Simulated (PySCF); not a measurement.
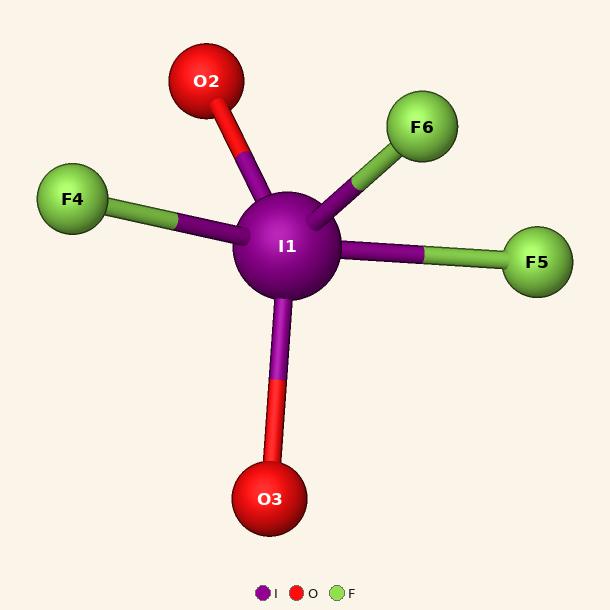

Sticks follow a distance rule. Harmonic vibrations computed with RKS-based PBE0, I def2-SVP with ECP28, O def2-SVP, F def2-SVP; scalar-relativistic core potentials; density fitting (PySCF 2.14.0) at a stationary point of the same level.

Q: How many imaginary frequencies does it have?

A: A minimum: no imaginary frequency, and the lowest mode lies at 147 cm⁻¹.

Q: How many vibrational modes are there, and where do they lie?

A: 12 modes: 147, 151, 273, 299, 309, 321, 336, 616, 662, 687, 855, 908 cm⁻¹.

The PySCF run behind this (6 atoms in its input) took 1.8 min on 4 threads (processor not recorded).
